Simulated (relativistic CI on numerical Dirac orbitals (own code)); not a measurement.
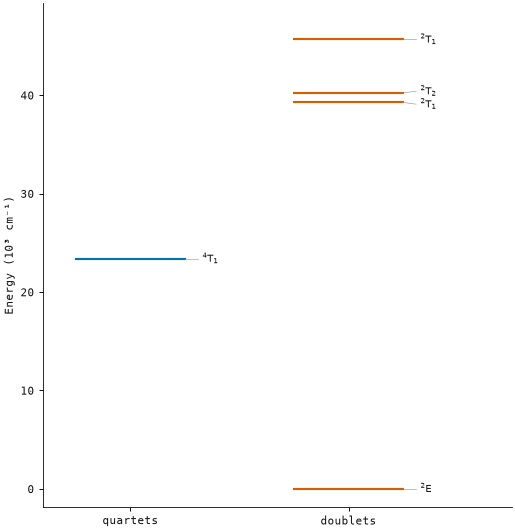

Terms of a d⁷ ion in a cubic field. Parametric ligand-field model of a d shell (Racah B and C, crystal field, no spin-orbit coupling), computed by exact diagonalisation.

Which cubic field and Racah parameters give this ladder?

Octahedral, |10Dq| = 42,300 cm⁻¹, B = 900 cm⁻¹, C = 3,930 cm⁻¹. The ground term is ²E, low spin, with 1.0 electrons in the e pair. Lowest spin-allowed bands: ²T₁ at 39,300 cm⁻¹, ²T₂ at 40,200 cm⁻¹ and ²T₁ at 45,700 cm⁻¹. Lowest spin-forbidden terms: ⁴T₁ at 23,400 cm⁻¹.
